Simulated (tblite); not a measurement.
## Run report: C₃H₄Cl₂F₂Ga₂, geometry relaxation (part 1 of 2)

The run: geometry relaxation of C₃H₄Cl₂F₂Ga₂. Method and program: GFN2-xTB geometry optimisation, gas phase (tblite 0.8.0).

It belongs to a series of runs on one base structure; here: H on Ga replaced by propynyl.

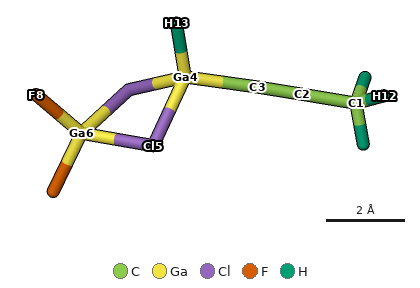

The input geometry (stick view, seen at a tilt; atoms are numbered from 1 in the order of the input). Sticks mark near contacts. Bond lengths as drawn: Cl–Ga 2.17 to 2.22 Å, C–C 1.22 to 1.45 Å, C–Ga 1.95 Å, C–H 1.11 to 1.13 Å, F–Ga 1.80 Å and Ga–H 1.62 Å.

Input:
```
{"job": {"kind": "relax", "xc": "GFN2-xTB", "basis": "xTB"}, "charge": 0, "multiplicity": 1}
C     -3.592500     0.291900     0.115300
C     -2.185200    -0.063800     0.074500
C     -1.000900    -0.357800     0.054300
Ga     0.905200    -0.787900     0.009300
Cl     2.150700     0.894000     0.738100
Ga     3.546300     0.425600    -0.911600
F      4.176300     1.865800    -1.780200
F      4.847300    -0.682300    -0.356000
Cl     1.858800    -0.564400    -1.925400
H     -3.768400     1.362700    -0.132200
H     -4.122800    -0.336000    -0.627400
H     -4.052500     0.153000     1.135000
H      1.233300    -2.200200     0.727600
```

The first line tells a small driver script what to run in tblite; the rest is the geometry in Å.

Hardware: 1 CPU thread, shared host.

Run as:
```bash
OMP_NUM_THREADS=1 python <driver script> task.json out
```

Log:
```
step      E/eV     max force
  0    -806.34864    1.620
  1    -806.45412    1.188
  2    -806.49497    3.221
  3    -806.56990    0.491
  4    -806.57671    0.223
  5    -806.58633    0.283
  6    -806.59260    0.252
  7    -806.59759    0.198
  8    -806.60209    0.144
  9    -806.60669    0.225
 10    -806.61180    0.263
 11    -806.61666    0.205
 12    -806.61995    0.168
 13    -806.62171    0.104
 14    -806.62276    0.100
 15    -806.62383    0.091
 16    -806.62518    0.114
 17    -806.62679    0.110
 18    -806.62875    0.138
 19    -806.63117    0.133
 20    -806.63390    0.119
 21    -806.63652    0.136
 22    -806.63878    0.119
 23    -806.64093    0.145
 24    -806.64311    0.115
 25    -806.64480    0.091
 26    -806.64592    0.081
 27    -806.64691    0.080
 28    -806.64820    0.102
 29    -806.64999    0.126
 30    -806.65194    0.130
 31    -806.65365    0.101
 32    -806.65519    0.102
 33    -806.65690    0.107
 34    -806.65900    0.113
 35    -806.66095    0.096
 36    -806.66226    0.073
 37    -806.66306    0.075
 38    -806.66378    0.077
 39    -806.66468    0.070
 40    -806.66565    0.080
 41    -806.66657    0.073
 42    -806.66744    0.083
 43    -806.66834    0.069
 44    -806.66927    0.082
 45    -806.67017    0.084
 46    -806.67099    0.078
 47    -806.67163    0.067
 48    -806.67226    0.060
 49    -806.67302    0.056
 50    -806.67401    0.076
 51    -806.67492    0.081
 52    -806.67628    0.073
 53    -806.67749    0.068
 54    -806.67841    0.068
 55    -806.67915    0.079
 56    -806.68022    0.085
 57    -806.68176    0.090
 58    -806.68339    0.110
 59    -806.68459    0.112
 60    -806.68551    0.102
 61    -806.68661    0.096
 62    -806.68837    0.132
 63    -806.69064    0.136
 64    -806.69217    0.298
 65    -806.69307    0.107
 66    -806.69388    0.057
 67    -806.69421    0.067
 68    -806.69465    0.048
 69    -806.69526    0.057
 70    -806.69605    0.077
 71    -806.69673    0.083
 72    -806.69766    0.070
 73    -806.69897    0.073
 74    -806.70005    0.079
 75    -806.70082    0.085
 76    -806.70131    0.052
 77    -806.70164    0.057
 78    -806.70190    0.079
 79    -806.70217    0.098
 80    -806.70252    0.093
 81    -806.70289    0.053
 82    -806.70315    0.058
 83    -806.70325    0.035
 84    -806.70331    0.057
 85    -806.70336    0.034
 86    -806.70343    0.012
 87    -806.70346    0.022
 88    -806.70348    0.017
 89    -806.70349    0.015
 90    -806.70353    0.018
 91    -806.70358    0.021
 92    -806.70361    0.013
 93    -806.70364    0.009
```

Trajectory as extended XYZ (Å, eV, eV/Å), 37 of the 94 frames kept, from step=0 to step=93:
```
13
Properties=species:S:1:pos:R:3:forces:R:3 step=0 energy=-806.34864
C    -3.5925    0.2919    0.1153   -0.6400   0.1690   0.2900
C    -2.1852   -0.0638    0.0745    0.2610   0.1520   0.2120
C    -1.0009   -0.3578    0.0543   -0.5060   0.3390  -0.1440
Ga    0.9052   -0.7879    0.0093   -0.9900  -0.9350   0.8770
Cl    2.1507    0.8940    0.7381    0.2290   0.4410   0.6130
Ga    3.5463    0.4256   -0.9116    0.8680   0.1800  -0.0350
F     4.1763    1.8658   -1.7802   -0.2650  -0.4470   0.2460
F     4.8473   -0.6823   -0.3560   -0.3630   0.3800  -0.2350
Cl    1.8588   -0.5644   -1.9254    0.1890  -0.2780  -1.0600
H    -3.7684    1.3627   -0.1322    0.3510  -0.6700  -0.0160
H    -4.1228   -0.3360   -0.6274    0.1340   0.3390   0.4730
H    -4.0525    0.1530    1.1350    0.6130  -0.1510  -0.9500
H     1.2333   -2.2002    0.7276    0.1170   0.4800  -0.2700
13
Properties=species:S:1:pos:R:3:forces:R:3 step=3 energy=-806.56990
C    -3.6008    0.2945    0.1172    0.2040  -0.0150  -0.0420
C    -2.1948   -0.0478    0.0888   -0.4470   0.1890   0.0740
C    -1.0212   -0.3384    0.0452    0.3540   0.0440  -0.0710
Ga    0.8503   -0.8379    0.0569   -0.1750   0.1100   0.0000
Cl    2.1651    0.9166    0.7734    0.0940  -0.0640   0.1140
Ga    3.5876    0.4348   -0.9122   -0.2860  -0.0270   0.0660
F     4.1614    1.8411   -1.7669   -0.0220   0.0050  -0.0140
F     4.8287   -0.6608   -0.3699    0.0700   0.0250  -0.0470
Cl    1.8717   -0.5817   -1.9836    0.1260  -0.1150  -0.0590
H    -3.7490    1.3363   -0.1368    0.0810   0.2340  -0.1390
H    -4.1211   -0.3209   -0.6044   -0.1860  -0.1410  -0.1320
H    -4.0250    0.1392    1.1005    0.0070  -0.1740   0.2280
H     1.2428   -2.1745    0.7129    0.1790  -0.0700   0.0220
13
Properties=species:S:1:pos:R:3:forces:R:3 step=5 energy=-806.58633
C    -3.5979    0.2951    0.1153   -0.2780   0.0520   0.0160
C    -2.1988   -0.0418    0.0926    0.1650   0.0010  -0.0120
C    -1.0206   -0.3302    0.0413   -0.1480   0.1580  -0.0380
Ga    0.8399   -0.8351    0.0594    0.0430   0.0210  -0.0020
Cl    2.1709    0.9139    0.7818    0.0430  -0.0800   0.1090
Ga    3.5743    0.4337   -0.9086   -0.1390  -0.0260   0.0360
F     4.1591    1.8397   -1.7667   -0.0500  -0.0370   0.0170
F     4.8313   -0.6579   -0.3735    0.0110   0.0680  -0.0630
Cl    1.8792   -0.5893   -1.9896    0.0670  -0.1150  -0.0010
H    -3.7433    1.3455   -0.1441    0.0600  -0.0630  -0.0250
H    -4.1298   -0.3261   -0.6086    0.0030   0.0560   0.0700
H    -4.0221    0.1294    1.1087    0.0950  -0.0490  -0.0900
H     1.2534   -2.1764    0.7130    0.1270   0.0130  -0.0160
13
Properties=species:S:1:pos:R:3:forces:R:3 step=8 energy=-806.60209
C    -3.6110    0.2992    0.1130    0.0910  -0.0220   0.0000
C    -2.2057   -0.0288    0.0954   -0.0260  -0.0320  -0.1130
C    -1.0260   -0.3017    0.0308    0.0540   0.0600  -0.0050
Ga    0.8299   -0.8332    0.0655    0.1350   0.0180  -0.0480
Cl    2.1837    0.9014    0.8095   -0.0300  -0.1010   0.0730
Ga    3.5464    0.4298   -0.9003    0.0380  -0.0160  -0.0100
F     4.1475    1.8305   -1.7627   -0.0820  -0.0500   0.0370
F     4.8336   -0.6429   -0.3877   -0.0230   0.0800  -0.0570
Cl    1.8967   -0.6154   -2.0003   -0.0340  -0.0960   0.1020
H    -3.7310    1.3491   -0.1556   -0.1100  -0.0570   0.0660
H    -4.1422   -0.3256   -0.6056    0.0050   0.0540   0.0200
H    -4.0090    0.1119    1.1096   -0.0550   0.0910  -0.0310
H     1.2827   -2.1738    0.7095    0.0380   0.0690  -0.0350
13
Properties=species:S:1:pos:R:3:forces:R:3 step=10 energy=-806.61180
C    -3.6158    0.3003    0.1123    0.2540  -0.0580  -0.0350
C    -2.2086   -0.0253    0.0848   -0.0320  -0.0180  -0.0780
C    -1.0244   -0.2779    0.0240    0.2370  -0.0380  -0.0030
Ga    0.8410   -0.8270    0.0615   -0.1060   0.0030  -0.0030
Cl    2.1882    0.8814    0.8326   -0.0020  -0.0460   0.0600
Ga    3.5289    0.4250   -0.8957    0.0770   0.0070  -0.0010
F     4.1327    1.8213   -1.7574   -0.0890  -0.0140   0.0200
F     4.8342   -0.6265   -0.4017    0.0130   0.0380  -0.0320
Cl    1.9038   -0.6409   -1.9931   -0.0460  -0.0750   0.0390
H    -3.7346    1.3459   -0.1559   -0.1370   0.0900   0.0490
H    -4.1487   -0.3199   -0.6019   -0.0630  -0.0430  -0.0800
H    -4.0062    0.1108    1.1068   -0.0950   0.0770   0.0980
H     1.3050   -2.1667    0.7045   -0.0100   0.0760  -0.0340
13
Properties=species:S:1:pos:R:3:forces:R:3 step=13 energy=-806.62171
C    -3.6078    0.2982    0.1094   -0.0400   0.0170  -0.0180
C    -2.2015   -0.0259    0.0660    0.0560   0.0220   0.0050
C    -1.0101   -0.2556    0.0169   -0.0160  -0.0280  -0.0130
Ga    0.8440   -0.8218    0.0577   -0.0700  -0.0310   0.0290
Cl    2.1933    0.8563    0.8618    0.0410  -0.0030   0.0070
Ga    3.5174    0.4203   -0.8901   -0.0260  -0.0090   0.0380
F     4.1076    1.8124   -1.7508   -0.0690   0.0720  -0.0300
F     4.8383   -0.6069   -0.4189    0.0920  -0.0330   0.0040
Cl    1.9062   -0.6746   -1.9815   -0.0110  -0.0210  -0.0100
H    -3.7508    1.3468   -0.1497   -0.0080   0.0060   0.0220
H    -4.1577   -0.3159   -0.6030    0.0340  -0.0200  -0.0100
H    -4.0087    0.1185    1.1074    0.0640   0.0120  -0.0240
H     1.3254   -2.1513    0.6960   -0.0460   0.0160   0.0010
13
Properties=species:S:1:pos:R:3:forces:R:3 step=16 energy=-806.62518
C    -3.6059    0.2995    0.1051   -0.0030   0.0220   0.0020
C    -2.1974   -0.0206    0.0614   -0.0790   0.0470  -0.0080
C    -1.0072   -0.2532    0.0124   -0.0720  -0.0010  -0.0110
Ga    0.8340   -0.8259    0.0617    0.1080   0.0210  -0.0290
Cl    2.2012    0.8488    0.8727    0.0030  -0.0270  -0.0070
Ga    3.5134    0.4177   -0.8833    0.0520  -0.0160  -0.0080
F     4.0876    1.8194   -1.7525   -0.0910   0.0080   0.0090
F     4.8524   -0.6047   -0.4243    0.0160   0.0200  -0.0190
Cl    1.9054   -0.6881   -1.9807   -0.0020   0.0070   0.0440
H    -3.7565    1.3492   -0.1457    0.0120  -0.0070  -0.0220
H    -4.1558   -0.3182   -0.6053    0.0500   0.0110   0.0110
H    -3.9999    0.1213    1.1055    0.0410  -0.0250  -0.0070
H     1.3245   -2.1448    0.6941   -0.0350  -0.0610   0.0450
13
Properties=species:S:1:pos:R:3:forces:R:3 step=18 energy=-806.62875
C    -3.6057    0.3036    0.1002    0.0520   0.0140   0.0180
C    -2.1975   -0.0102    0.0535   -0.0460   0.0380  -0.0160
C    -1.0092   -0.2497    0.0057    0.0420  -0.0180  -0.0070
Ga    0.8339   -0.8268    0.0621    0.0410   0.0470  -0.0270
Cl    2.2112    0.8346    0.8859   -0.0090  -0.0200  -0.0010
Ga    3.5109    0.4124   -0.8752    0.1260  -0.0040  -0.0570
F     4.0530    1.8292   -1.7538   -0.1060  -0.0590   0.0480
F     4.8722   -0.5996   -0.4334   -0.0520   0.0660  -0.0390
Cl    1.9043   -0.7056   -1.9729    0.0320   0.0310   0.0340
H    -3.7638    1.3518   -0.1423   -0.0010   0.0490  -0.0720
H    -4.1489   -0.3198   -0.6076   -0.0100   0.0070  -0.0130
H    -3.9856    0.1233    1.1028   -0.0340  -0.0580   0.0650
H     1.3208   -2.1427    0.6961   -0.0340  -0.0940   0.0670
13
Properties=species:S:1:pos:R:3:forces:R:3 step=21 energy=-806.63652
C    -3.6025    0.3152    0.0939    0.0110   0.0000   0.0250
C    -2.1945    0.0150    0.0347    0.1350  -0.0160   0.0050
C    -1.0103   -0.2465   -0.0087    0.0960   0.0020  -0.0050
Ga    0.8392   -0.8245    0.0608   -0.0710  -0.0550   0.0740
Cl    2.2312    0.8028    0.9103    0.0220  -0.0040  -0.0220
Ga    3.5235    0.4005   -0.8672   -0.0450   0.0000  -0.0390
F     3.9644    1.8433   -1.7503   -0.0460  -0.0210   0.0190
F     4.9082   -0.5810   -0.4572    0.0000   0.0300  -0.0260
Cl    1.9077   -0.7340   -1.9515    0.1060   0.0560  -0.0280
H    -3.7794    1.3622   -0.1456   -0.0060   0.0000  -0.0500
H    -4.1343   -0.3205   -0.6127   -0.0610   0.0460   0.0180
H    -3.9607    0.1201    1.1033   -0.0750  -0.0210  -0.0020
H     1.3032   -2.1521    0.7113   -0.0670  -0.0170   0.0320
13
Properties=species:S:1:pos:R:3:forces:R:3 step=23 energy=-806.64093
C    -3.5979    0.3220    0.0920    0.0110  -0.0130  -0.0060
C    -2.1858    0.0301    0.0249    0.0370  -0.0320   0.0270
C    -1.0039   -0.2431   -0.0182    0.0020   0.0460  -0.0050
Ga    0.8368   -0.8286    0.0672    0.0460  -0.0820   0.0690
Cl    2.2449    0.7842    0.9241    0.0160  -0.0210  -0.0380
Ga    3.5293    0.3938   -0.8664   -0.1440  -0.0130   0.0060
F     3.9075    1.8481   -1.7457    0.0030   0.0520  -0.0240
F     4.9276   -0.5657   -0.4743    0.0530  -0.0010  -0.0110
Cl    1.9195   -0.7465   -1.9429    0.0750   0.0330  -0.0160
H    -3.7875    1.3680   -0.1529    0.0220  -0.0730   0.0220
H    -4.1310   -0.3166   -0.6135   -0.0150   0.0570   0.0410
H    -3.9518    0.1148    1.1036   -0.0320   0.0460  -0.0840
H     1.2880   -2.1600    0.7233   -0.0730   0.0000   0.0190
13
Properties=species:S:1:pos:R:3:forces:R:3 step=26 energy=-806.64592
C    -3.5893    0.3278    0.0885    0.0120  -0.0190  -0.0290
C    -2.1743    0.0431    0.0167   -0.0530  -0.0460   0.0350
C    -0.9933   -0.2337   -0.0295   -0.0020   0.0450   0.0060
Ga    0.8398   -0.8404    0.0809    0.0350   0.0100  -0.0120
Cl    2.2618    0.7593    0.9364   -0.0150  -0.0230   0.0110
Ga    3.5225    0.3853   -0.8655    0.0150   0.0290   0.0020
F     3.8415    1.8589   -1.7423    0.0200   0.0310  -0.0060
F     4.9544   -0.5462   -0.4965   -0.0140   0.0440  -0.0230
Cl    1.9405   -0.7587   -1.9341   -0.0330  -0.0490  -0.0140
H    -3.7940    1.3684   -0.1585    0.0620   0.0120   0.0380
H    -4.1295   -0.3070   -0.6118    0.0110  -0.0290  -0.0360
H    -3.9462    0.1149    1.0961    0.0020   0.0560  -0.0100
H     1.2617   -2.1713    0.7406   -0.0390  -0.0600   0.0370
13
Properties=species:S:1:pos:R:3:forces:R:3 step=28 energy=-806.64820
C    -3.5864    0.3269    0.0855   -0.0250  -0.0020   0.0020
C    -2.1736    0.0393    0.0187    0.0420  -0.0440   0.0100
C    -0.9898   -0.2263   -0.0311    0.0390   0.0070   0.0200
Ga    0.8460   -0.8440    0.0843   -0.0810   0.0150  -0.0210
Cl    2.2639    0.7508    0.9378   -0.0090  -0.0040   0.0410
Ga    3.5179    0.3860   -0.8659    0.0800   0.0560  -0.0280
F     3.8298    1.8655   -1.7426    0.0110  -0.0040   0.0170
F     4.9598   -0.5375   -0.5037   -0.0390   0.0580  -0.0260
Cl    1.9446   -0.7639   -1.9330   -0.0480  -0.0650  -0.0150
H    -3.7891    1.3675   -0.1558    0.0650   0.0670  -0.0180
H    -4.1291   -0.3055   -0.6137    0.0040  -0.0440  -0.0580
H    -3.9475    0.1220    1.0914   -0.0100   0.0030   0.0540
H     1.2492   -2.1803    0.7491   -0.0300  -0.0420   0.0230
13
Properties=species:S:1:pos:R:3:forces:R:3 step=31 energy=-806.65365
C    -3.5790    0.3286    0.0761   -0.0040   0.0240   0.0460
C    -2.1656    0.0343    0.0194    0.0450   0.0030  -0.0330
C    -0.9752   -0.2012   -0.0383   -0.0010  -0.0490   0.0460
Ga    0.8481   -0.8576    0.0956   -0.0770  -0.0530  -0.0150
Cl    2.2784    0.7155    0.9595    0.0160  -0.0140   0.0030
Ga    3.5163    0.3922   -0.8688   -0.0330   0.0410  -0.0390
F     3.7660    1.8861   -1.7386    0.0230   0.0070   0.0120
F     4.9822   -0.4962   -0.5381    0.0010   0.0300  -0.0120
Cl    1.9553   -0.7996   -1.9274   -0.0240  -0.0340   0.0760
H    -3.7688    1.3756   -0.1560    0.0570  -0.0040  -0.0830
H    -4.1236   -0.3039   -0.6256    0.0470   0.0440   0.0160
H    -3.9436    0.1368    1.0842   -0.0170  -0.0570   0.0230
H     1.2051   -2.2102    0.7789   -0.0330   0.0600  -0.0400
13
Properties=species:S:1:pos:R:3:forces:R:3 step=34 energy=-806.65900
C    -3.5676    0.3363    0.0730    0.0780   0.0030  -0.0240
C    -2.1530    0.0371    0.0120   -0.1000   0.0370   0.0370
C    -0.9605   -0.1855   -0.0405   -0.0530  -0.0500   0.0270
Ga    0.8377   -0.8804    0.1057    0.0830  -0.0120  -0.0010
Cl    2.2998    0.6724    0.9851    0.0020  -0.0540  -0.0620
Ga    3.5118    0.4019   -0.8764   -0.0920  -0.0280   0.0320
F     3.6895    1.9093   -1.7315    0.0360   0.0450  -0.0210
F     5.0099   -0.4457   -0.5792   -0.0130   0.0340  -0.0190
Cl    1.9642   -0.8446   -1.9050    0.0010  -0.0070   0.0920
H    -3.7431    1.3843   -0.1721    0.0120  -0.0480  -0.0010
H    -4.1085   -0.2938   -0.6344    0.0280   0.0450   0.0340
H    -3.9378    0.1398    1.0805    0.0250   0.0110  -0.0640
H     1.1532   -2.2305    0.8037   -0.0070   0.0240  -0.0310
13
Properties=species:S:1:pos:R:3:forces:R:3 step=36 energy=-806.66226
C    -3.5587    0.3389    0.0721    0.0170   0.0080  -0.0430
C    -2.1493    0.0318    0.0143   -0.0050   0.0270   0.0650
C    -0.9555   -0.1832   -0.0335   -0.0150  -0.0680   0.0130
Ga    0.8368   -0.8939    0.1083    0.0240   0.0300   0.0320
Cl    2.3063    0.6493    0.9881   -0.0070  -0.0340  -0.0260
Ga    3.5004    0.4110   -0.8823   -0.0130  -0.0230   0.0320
F     3.6706    1.9254   -1.7300    0.0190   0.0160  -0.0130
F     5.0163   -0.4166   -0.5992   -0.0490   0.0460  -0.0290
Cl    1.9646   -0.8663   -1.8856    0.0190  -0.0130   0.0130
H    -3.7202    1.3854   -0.1817   -0.0270   0.0170   0.0240
H    -4.0982   -0.2852   -0.6383   -0.0230  -0.0100  -0.0150
H    -3.9398    0.1446    1.0752    0.0340   0.0310  -0.0440
H     1.1222   -2.2407    0.8136    0.0260  -0.0270  -0.0080
13
Properties=species:S:1:pos:R:3:forces:R:3 step=39 energy=-806.66468
C    -3.5537    0.3413    0.0661   -0.0350   0.0230   0.0020
C    -2.1469    0.0303    0.0238    0.0390   0.0060  -0.0150
C    -0.9541   -0.1879   -0.0270    0.0180  -0.0640   0.0210
Ga    0.8387   -0.8977    0.1142   -0.0260  -0.0200   0.0420
Cl    2.3087    0.6307    0.9900   -0.0050   0.0170   0.0380
Ga    3.4874    0.4157   -0.8824    0.0190   0.0500  -0.0450
F     3.6666    1.9346   -1.7302   -0.0080  -0.0390   0.0200
F     5.0121   -0.3921   -0.6155   -0.0080   0.0160  -0.0160
Cl    1.9677   -0.8845   -1.8739    0.0140  -0.0100  -0.0270
H    -3.7088    1.3886   -0.1844   -0.0330   0.0400  -0.0110
H    -4.0967   -0.2813   -0.6429    0.0080  -0.0030  -0.0270
H    -3.9379    0.1518    1.0670   -0.0130   0.0120   0.0200
H     1.1125   -2.2488    0.8163    0.0320  -0.0280  -0.0030
13
Properties=species:S:1:pos:R:3:forces:R:3 step=41 energy=-806.66657
C    -3.5468    0.3502    0.0578   -0.0080   0.0190   0.0190
C    -2.1381    0.0400    0.0246   -0.0330  -0.0070  -0.0650
C    -0.9480   -0.1927   -0.0257   -0.0200  -0.0260   0.0250
Ga    0.8377   -0.9081    0.1288    0.0270  -0.0630   0.0220
Cl    2.3214    0.5976    1.0080    0.0060   0.0350   0.0280
Ga    3.4787    0.4200   -0.8847   -0.0310   0.0440  -0.0440
F     3.6191    1.9451   -1.7254   -0.0090  -0.0220   0.0150
F     5.0221   -0.3522   -0.6479    0.0330  -0.0080  -0.0020
Cl    1.9797   -0.9173   -1.8577    0.0030   0.0070  -0.0090
H    -3.7046    1.3981   -0.1920   -0.0200   0.0100  -0.0050
H    -4.0910   -0.2741   -0.6504    0.0520   0.0160  -0.0140
H    -3.9294    0.1580    1.0587   -0.0360   0.0260   0.0260
H     1.0947   -2.2641    0.8268    0.0360  -0.0320   0.0030
13
Properties=species:S:1:pos:R:3:forces:R:3 step=44 energy=-806.66927
C    -3.5384    0.3659    0.0498    0.0140   0.0020  -0.0010
C    -2.1291    0.0525    0.0181   -0.0200  -0.0200  -0.0190
C    -0.9450   -0.2126   -0.0176   -0.0360   0.0140   0.0180
Ga    0.8408   -0.9311    0.1515    0.0030  -0.0330  -0.0150
Cl    2.3377    0.5628    1.0283    0.0110   0.0260  -0.0120
Ga    3.4688    0.4300   -0.8942   -0.0350  -0.0600   0.0430
F     3.5564    1.9587   -1.7184   -0.0020   0.0630  -0.0290
F     5.0382   -0.3029   -0.6884    0.0080   0.0040  -0.0010
Cl    1.9945   -0.9519   -1.8359   -0.0160   0.0100   0.0050
H    -3.7040    1.4125   -0.2028    0.0150  -0.0080   0.0080
H    -4.0732   -0.2621   -0.6624    0.0190   0.0180   0.0000
H    -3.9236    0.1710    1.0504   -0.0210   0.0330  -0.0150
H     1.0726   -2.2925    0.8427    0.0590  -0.0490   0.0180
```

The GFN2-xTB geometry optimisation behind this (13 atoms in its input) took 1.7 s of wall time on one thread of Arm Neoverse N1, with a peak memory of 0.18 GiB. The machine was shared, so the time is rough.
